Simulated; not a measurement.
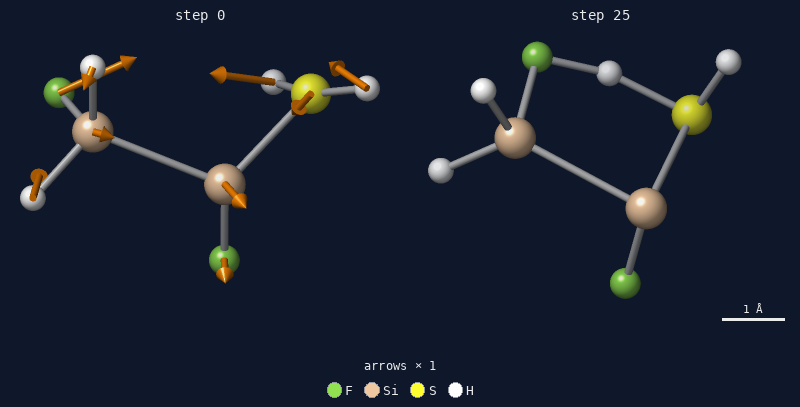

The structure of Si2H4SF2 before (left) and after (right) a relaxation, at one scale. The orange arrows give the displacements, at their true length.

Style: ball-and-stick. Shown at a tilt.

The run was meant to prepare an end point of a later path (hydrogen shift) calculation, from a guessed geometry; whether the relaxed structure still is that end point isn't judged here.

Method: UKS PBE0-D4/STO-3G. Set-up: collinear spin; force threshold 0.02 eV/Å; at most 50 steps.

Q: Describe what moved and what it gained.

A: The atom that moves furthest after the best rigid fit is an F atom (1.42 Å). Largest moves by element: F 1.42 Å, H 1.31 Å, Si 0.77 Å, S 0.68 Å. Among the contacts that change: F–H 3.577 → 1.241 Å, S–Si 2.128 → 2.408 Å, F–Si 1.566 → 1.741 Å, H–S 1.354 → 1.501 Å. Bond angles that change, for instance: H–S–H 161.7° → 94.0°, Si–Si–S 113.1° → 84.8°, F–Si–S 110.3° → 93.6°. After 25 geometry steps the energy has fallen by 5.195 eV. Largest force component: 4 eV/Å at the start, 0.017 eV/Å at the end. The forces were under the threshold at step 23 (counted from 0), but the run went on from there.

Limits of the set-up: STO-3G is a minimal basis, so the numbers are rough.

The PBE0-D4/STO-3G relaxation behind this (9 atoms in its input) needed 84 s of wall time on one thread of Intel Xeon at 2.6 GHz (Ice Lake), with a peak memory of 0.19 GiB. Command: `dft run input.yaml --threads 1 --pin off --max-ram 2048MiB --backend cpu --events-out ev --progress --plain --runs-dir out`. The host was shared, and the program was a development build.
